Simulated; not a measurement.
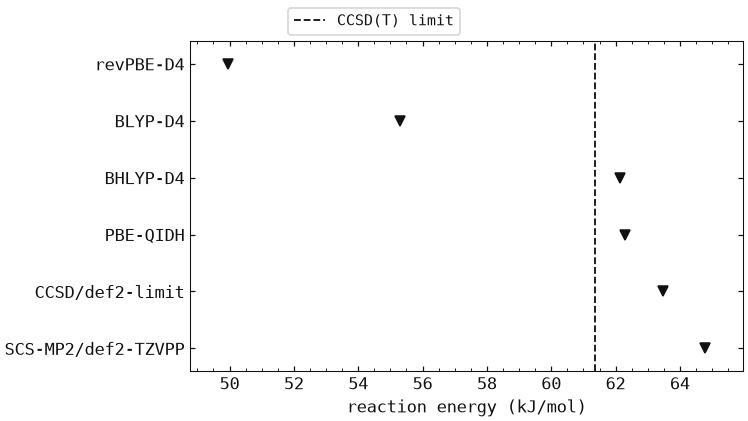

Electronic reaction energy of SiHIClF (F[SiH](Cl)I) + CH₃AlClN ([Cl][Al]1[CH2][NH]1) → SiICl₂F (F[Si](Cl)(Cl)I) + CH₄AlN ([CH2]1[NH][AlH]1) (SMILES in brackets) at several levels (functionals in def2-TZVPP unless a basis is named), isolated molecules at PBE0-D4 triple-zeta geometries, minima by their frequencies, no zero-point or thermal terms. The line is frozen-core CCSD(T) at the basis limit (MP2 extrapolated from triple and quadruple zeta, plus CCSD(T) less MP2 in a smaller set). PBE-QIDH holds a correlation term that converges slowly with the basis, so part of the distance to the limit is basis error. No dispersion term is added to PBE-QIDH. The distance of SCS-MP2/def2-TZVPP to the limit includes basis error. Core potentials past Kr.

**What do zero-point energy and temperature add?**

Zero-point change −5.3 kJ/mol; at 298.15 K and 1 bar the CCSD(T) limit plus thermal terms gives an enthalpy of reaction of 56.7 and a free energy of 58.5 kJ/mol (harmonic PBE0-D4 modes, ideal gas).

**What range do the values span, the line included?**

From 50.0 kJ/mol (revPBE-D4) to 64.8 kJ/mol (SCS-MP2/def2-TZVPP).

Note: outer-core shells are correlated without core-valence functions, which makes the correlated values less sure; spin-orbit coupling is left out, and with I it can shift these values.
